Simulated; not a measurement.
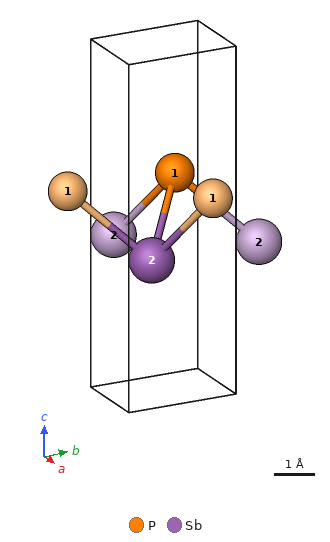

**Figure 1.** The structure (ball-and-stick view of the cell of the calculation, with the vacuum cut short, seen slightly off an axis; neighbours outside the cell are drawn fainter; atoms are numbered from 1 in the order of the input). Near neighbours in the crystal (not all of them lie inside the picture): P has 3 Sb at 2.86 Å; Sb has 3 P at 2.86 Å.

**Run report: SbP, single-point calculation**

The run: single-point calculation of SbP (slab, 2 atoms in the cell). Method and program: DFT PBE+D3(BJ), scalar-relativistic, plane waves, PAW, no spin polarisation.

Figures and captions count atoms from 1; the log counts them from 0 in places.

Log:
```
Engine: dft, aarch64-unknown-linux-gnu
Pseudopotentials: kind: paw
Pseudopotential: P, paw, valence charge 5, recommended cutoff 420 eV (normal), P.paw
Pseudopotential: Sb, paw, valence charge 15, recommended cutoff 420 eV (normal), Sb.paw
Functional definition: PBE
  parameter kappa = 0.804
  parameter beta = 0.06672455060314922
  exchange = pbe_x(kappa = kappa, mu = beta*pi^2/3)
  correlation = pbe_c(beta = beta)
Crystal: 2 atoms, lattice volume = 345.559 Å³
Basis set: ecut = 420 eV, 6777 PW (Γ), exchange–correlation on 54×54×384 points (8 copies of the dense FFT grid, shifted against one another)
Bands: 14, of which v1, the nominal top of the filled ones, is band 10 counted from 1 (9 counted from 0)
Symmetry: 6 space group operations
Space group: P3m1 (ITA 156), of the structure as read, at distance tolerance 7.0e-5 Å
k-points: 12 of 81 (time reversal used)
Non-local potential: P, projectors of the file, l = 0: 2, l = 1: 2, l = 2: 2
Non-local potential: Sb, projectors of the file, l = 0: 2, l = 1: 2, l = 2: 2, l = 3: 2
PAW form: soft (Blöchl's): semilocal exchange-correlation on the pseudo side does not see the compensation charge
PAW one-centre angular grid: P, 110 points (default); XC on 64 Gauss nodes
PAW one-centre angular grid: Sb, 590 points (default); XC on 64 Gauss nodes
Initial density: superposition of atomic densities (neutral atoms: chi_scale 0, normalization atom), corrected by the library's trained network
Initial wavefunctions: pseudopotential atomic-orbital guess
Functional: x = pbe(κ = 0.804, μ = 0.2195149727645171), c = pbe(β = 0.06672455060314922)
SCF iter   1: F=—  HF=-7239.446898 eV  |F-HF|=—  |Δ(HF+E_count)|=         —  Δρ=1.57e-3  dr2=2.31e-2  ethr=1.77e-3  ⟨swp⟩=13.2  Hψ=1670  notcnv=0
preconditioner: auto → LDOS  [insulator: Δε(μ)=0.038 eV  Ē_g=7.636 eV  σ=0.020 eV  W_gap=0.82  n_scr=14 (ndim 8)  ℏωp=6.3 eV  f_vac=0.772  D(μ)=1.14/eV (n_scr^D=6)  ε∞_Penn≈1.7  β→1.0]
SCF iter   2: F=—  HF=-7239.447014 eV  |F-HF|=—  |Δ(HF+E_count)|=   1.17e-4  Δρ=1.30e-3  dr2=1.37e-2  ethr=1.15e-4  ⟨swp⟩=4.5  Hψ=572  notcnv=0
SCF iter   3: F=—  HF=-7239.443525 eV  |F-HF|=—  |Δ(HF+E_count)|=   3.49e-3  Δρ=2.25e-4  dr2=5.77e-4  ethr=6.84e-5  ⟨swp⟩=3.8  Hψ=396  notcnv=0
SCF iter   4: F=—  HF=-7239.443474 eV  |F-HF|=—  |Δ(HF+E_count)|=   5.12e-5  Δρ=6.28e-5  dr2=8.38e-5  ethr=2.89e-6  ⟨swp⟩=3.6  Hψ=373  notcnv=0
SCF iter   5: F=—  HF=-7239.443512 eV  |F-HF|=—  |Δ(HF+E_count)|=   3.79e-5  Δρ=3.10e-5  dr2=5.31e-6  ethr=4.19e-7  ⟨swp⟩=2.3  Hψ=236  notcnv=0
SCF iter   6: F=—  HF=-7239.443512 eV  |F-HF|=—  |Δ(HF+E_count)|=   1.15e-7  Δρ=7.39e-6  dr2=8.60e-7  ethr=2.66e-8  ⟨swp⟩=2.7  Hψ=338  notcnv=0
SCF iter   7: F=-7239.443513 eV  HF=-7239.443513 eV  |F-HF|=2.85e-8  |Δ(HF+E_count)|=   3.77e-7  Δρ=2.49e-6  dr2=2.59e-8  ethr=5.00e-10  ⟨swp⟩=7.9  Hψ=1125  notcnv=0
SCF 1 converged in 7 iterations: F = -7239.443513 eV  dr2 = 2.59e-8
  greatest PAW one-centre occupation: 0.996 electrons in one spin orbital (limit 2), on the Sb atom at site 1 (counted from 0), in its partial waves of l = 2
```

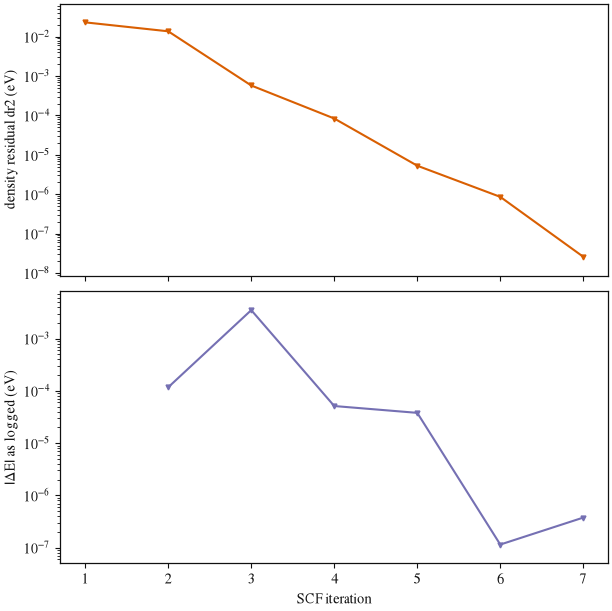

**Figure 2.** Convergence of the self-consistent field: density residual dr2 and size of the energy change against the SCF iteration. The residual falls at every step.

```
SCF converged after 7 iterations
Free energy (F): -7239.443513 eV
Harris-Foulkes:  -7239.443513 eV  (|F-HF|=2.85e-8)
Internal energy: -7239.442976 eV  (E = F + TS)
E sigma→0 (E₀):  -7239.443244 eV
Entropy (-TS):   -0.000537 eV (-0.268 meV/atom)
Fermi energy:    -4.076400 eV
--- Per-component energies (eV) ---
  E_band       = -427.223721
  E_kinetic    = 268.806943
  E_local      = -19111.696303  (includes V_loc(G=0)·N_el)
  E_nonlocal   = 395.217241
  E_hartree    = 9336.329376
  E_xc         = -195.563083
  E_vxc        = -151.105075  (∫ρ·V_xc dr)
  E_paw        = -5144.075729  (= ΣΔE_a)
  E_vpaw       = -501.104039  (= ΣTr[D̂ρ^β])
  E_aug_tail   = 0.000002  (compensation charges beyond the density's cutoff)
  E_ewald      = 7211.955614
  E_disp       = -0.417036  (pairwise vdW)
  E_smearing   = -0.000537  (= −TS)
  E_closure    = 0.000000  (closes the sum)
  Σ components = -7239.443513   (vs F -7239.443513, Δ=0.00e0)
--- Forces (eV/Å), atoms counted from 1 ---
  atom   1  P     -0.00000000     0.00000000    -3.35145755
  atom   2  Sb     0.00000000    -0.00000000     3.35148465
  max |Σ_I F_I| component: 2.71e-5 eV/Å
--- 2D stress c σ (N/m, compression-positive) ---
       -2.761233      -0.000000      -0.000000
       -0.000000      -2.761233      -0.000000
        0.000000       0.000000       0.000000
  P = ½ c Tr σ = -2.7612 N/m
--- Band table (eV; the first three rows and the last of 12) ---
  k-point 0: bands = ["-33.5115", "-33.5115", "-33.4533", "-33.4533", "-33.4504", "-16.0405", "-12.1990", "-6.2902", "-4.0725", "-4.0725", "-2.6599", "-1.4735", "-1.4735", "-0.7313"]
  k-point 1: bands = ["-33.5116", "-33.5092", "-33.4543", "-33.4535", "-33.4491", "-15.8974", "-12.1360", "-6.2042", "-5.1003", "-4.3217", "-2.4058", "-1.8029 (-1.8029°)", "-1.4144", "-0.4866"]
  k-point 2: bands = ["-33.5120", "-33.5033", "-33.4569", "-33.4542", "-33.4458", "-15.4797", "-12.0110", "-6.6195", "-6.0053", "-4.8231", "-3.3220", "-1.5846 (-1.5845°)", "-1.4337", "-0.0535"]
  k-point 11: bands = ["-33.5013", "-33.5001", "-33.4598", "-33.4589", "-33.4383", "-13.4716", "-12.7359", "-7.9119", "-7.0295", "-6.6507", "-4.0803", "-2.4682", "-1.6464", "1.9603"]
  ° read free of the cell's end (the report's vacuum.weakly_bound_levels)
```

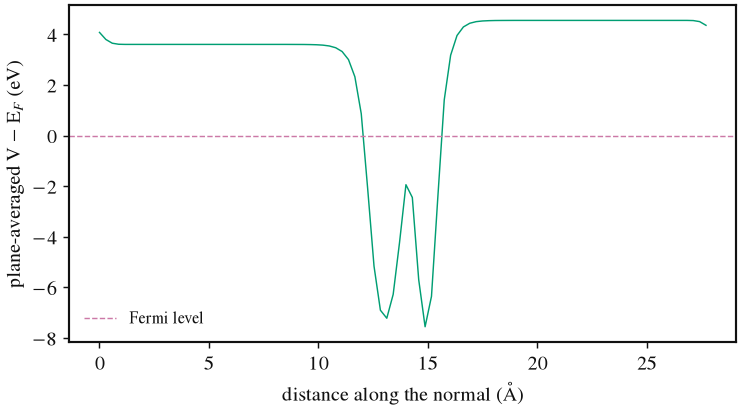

**Figure 3.** Plane average of the electrostatic potential energy of an electron across the cell, from the Fermi level. The vacuum level lies 4.55 eV above the Fermi level on the upper side and 3.60 eV on the lower.

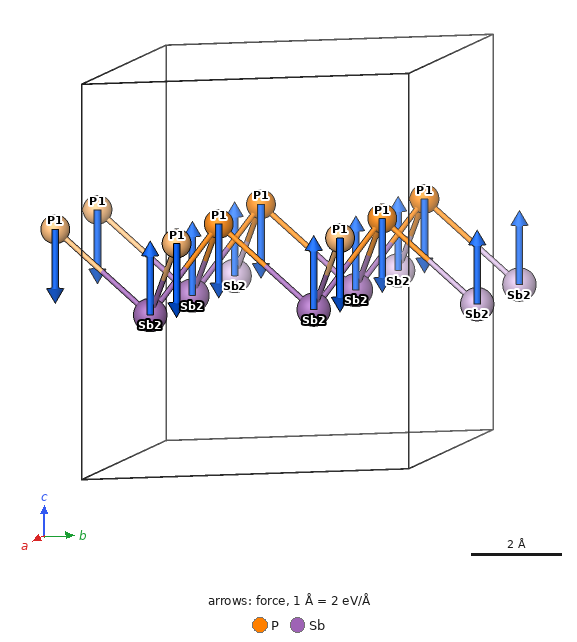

**Figure 4.** Forces on the atoms as blue arrows (ball-and-stick view of the 2 × 2 repeat of the cell, with the vacuum cut short, seen slightly off an axis; neighbours outside the cell are drawn fainter; atoms are numbered from 1 in the order of the input). The largest act on Sb2 (3.35 eV/Å); P1 (3.35 eV/Å). The geometry is not a stationary point of this energy.

The run was set up as follows.

Input file:
```yaml
crystal:
  lattice:
    - [3.775, 0.0, 0.0]
    - [-1.8875, 3.2692458993, 0.0]
    - [0.0, 0.0, 28.0]
  atoms:
    - { symbol: P, position: [0.3333333333, 0.6666666667, 0.533125] }
    - { symbol: Sb, position: [0.6666666667, 0.3333333333, 0.466875] }
  periodic: [true, true, false]
basis:
  ecutwfc: 420
kpoints:
  mp_grid: { grid: [9, 9, 1] }
hamiltonian:
  xc: pbe
  dispersion: d3bj
scf:
  occupations: { method: gaussian, width: 0.02 }
output:
  forces: true
  stress: true
  eigenvalues: true
```

Command:
```bash
dft run input.yaml --threads 1 --pin off --max-ram 3072MiB --backend cpu --events-out ev --progress --plain --runs-dir out
```

Key numbers:

| quantity | value |
| --- | --- |
| outcome | converged |
| electrons treated | 20 |
| free energy | −7239.4435 eV |
| work function, top face | 4.55 eV |
| work function, bottom face | 3.60 eV |
| Fermi energy | −4.076 eV |
| gap on the k-point mesh | none (metallic) |
| work function (upper face) | 4.55 eV |
| largest force (length of the vector) | 3.351 eV/Å |
| hardware | 1 thread of Arm Neoverse V1, 24 GiB of memory available, shared host |
| wall time | 6.2 s |
| peak memory | 0.43 GiB |
